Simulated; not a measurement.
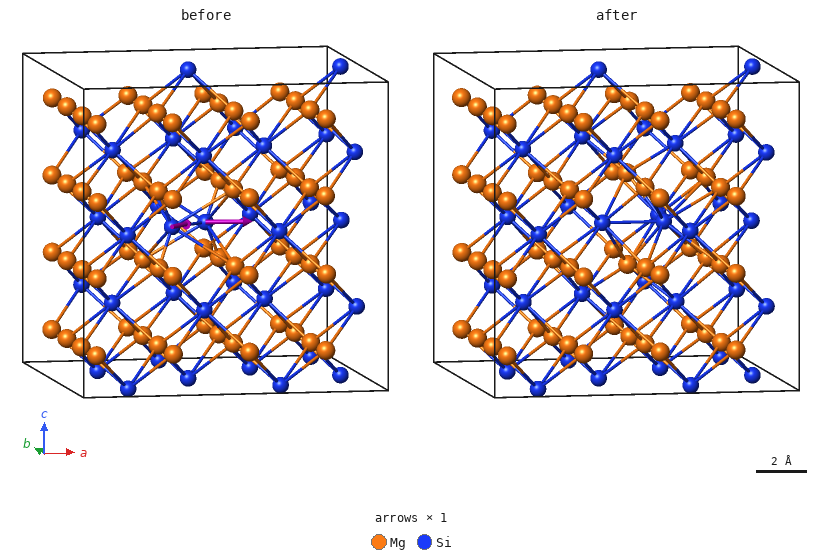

The structure of a defect cell of composition Mg64Si33 before (left) and after (right) a relaxation, at one scale. The purple arrows give the displacements, at their true length.

The picture is a ball-and-stick view of the cell of the calculation (origin shifted), seen slightly off an axis.

Method: DFT, PBEsol, PAW, plane waves. Set-up: plane-wave cutoff 420 eV; k-point mesh 1 × 1 × 1; mesh shifted by (0.25, 0.25, 0.25); no spin polarisation; atoms relaxed in a fixed cell; force threshold 0.03 eV/Å; at most 80 steps.

**Describe what moved and what it gained.**

After 16 accepted moves (17 points after the start) the energy has fallen by 11.906 eV per cell of the calculation. The largest force component goes from 9.5 to 0.024 eV/Å. 1 step only repeated the SCF at the same geometry. The largest move is that of a Si atom, 1.92 Å along [3 −1 0]. By element the largest moves are Si 1.92 Å, Mg 0.34 Å. The cell stays as it was. Near-neighbour distances that change, for instance: Mg–Si 2.978 → 4.777 Å, Mg–Si 3.037 → 4.800 Å, Mg–Si 4.820 → 3.196 Å, Mg–Si 4.290 → 2.822 Å. New bonds form, among them: Mg–Si (4.23 → 2.88 Å), Mg–Si (4.29 → 2.82 Å). Bond angles that change, for instance: Mg–Si–Si 122.2° → 63.5°, Mg–Si–Si 124.2° → 65.9°, Si–Mg–Si 118.1° → 164.9°. Cost: 14 s on 1 × NVIDIA GB200 with 8 threads of Arm Neoverse-V2, peak memory 2 GiB.
